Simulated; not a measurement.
```yaml
atoms:
  - { symbol: In, position_ang: [0.8067, 1.4271, -0.0031] }
  - { symbol: C, position_ang: [2.7765, 1.5083, 0.9455] }
  - { symbol: H, position_ang: [3.0123, 0.5615, 1.4687] }
  - { symbol: H, position_ang: [2.8199, 2.3437, 1.6724] }
  - { symbol: H, position_ang: [3.5516, 1.6898, 0.1734] }
  - { symbol: C, position_ang: [-0.1422, 3.1535, -0.9552] }
  - { symbol: H, position_ang: [-1.0725, 2.8641, -1.4810] }
  - { symbol: H, position_ang: [0.5524, 3.6221, -1.6806] }
  - { symbol: H, position_ang: [-0.3910, 3.9118, -0.1851] }
  - { symbol: C, position_ang: [-0.2662, -0.4713, 0.0010] }
  - { symbol: C, position_ang: [-1.5222, -0.6003, -0.6346] }
  - { symbol: C, position_ang: [-2.2159, -1.8218, -0.6350] }
  - { symbol: C, position_ang: [-1.6626, -2.9419, 0.0064] }
  - { symbol: C, position_ang: [-0.4163, -2.8362, 0.6447] }
  - { symbol: C, position_ang: [0.2725, -1.6120, 0.6387] }
  - { symbol: H, position_ang: [-1.9753, 0.2675, -1.1433] }
  - { symbol: H, position_ang: [-3.1933, -1.9016, -1.1368] }
  - { symbol: H, position_ang: [-2.2046, -3.9005, 0.0087] }
  - { symbol: H, position_ang: [0.0201, -3.7131, 1.1490] }
  - { symbol: H, position_ang: [1.2501, -1.5507, 1.1462] }
```

Geometry: PBE-D4/def2-SVP; core potentials replace the inner electrons of In.

Theory: RKS PBE0-D4/def2-TZVP.

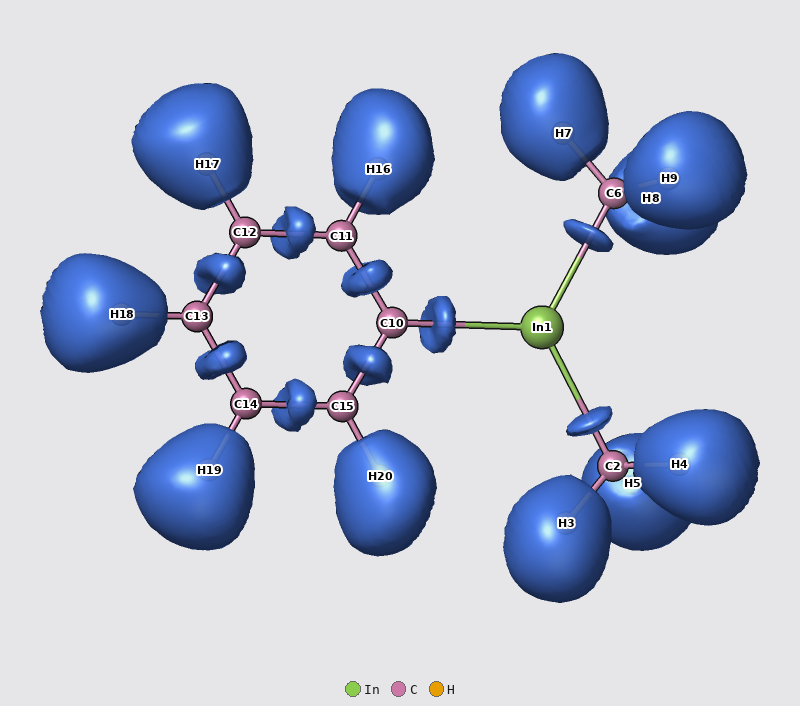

C8H11In (InMe2Ph). Isosurface of the ELF at 0.85 (blue), seen at an oblique angle. Only the valence region is drawn (cores and ρ < 0.01 e/Å³ removed).

Q: Describe the localisation domains.

A: At this value the surface marks out six regions between bonded C–C atoms (shared pairs), eleven regions around hydrogen nuclei and three lobes of the valence shell of C pointing towards In (polar bonds). Profiles from the grid: C–C (1.40 Å): the ELF peaks at about 0.95 between the atoms; localised, covalent bonding. C–In (2.18 Å): the ELF peaks at about 0.95 in the valence shell of C, 0.7 Å from its nucleus, and drops to about 0.20 between the two atoms.

Timing: the PBE0-D4/def2-TZVP single point behind this (20 atoms in its input) took 11 s of wall time on 4 threads of Arm Neoverse V2. Command: `dft run in.yaml --threads 4 --pin off --events-out ev --progress --plain --max-ram 6963MiB`. The host was shared, so the time is rough. The program was a development build.
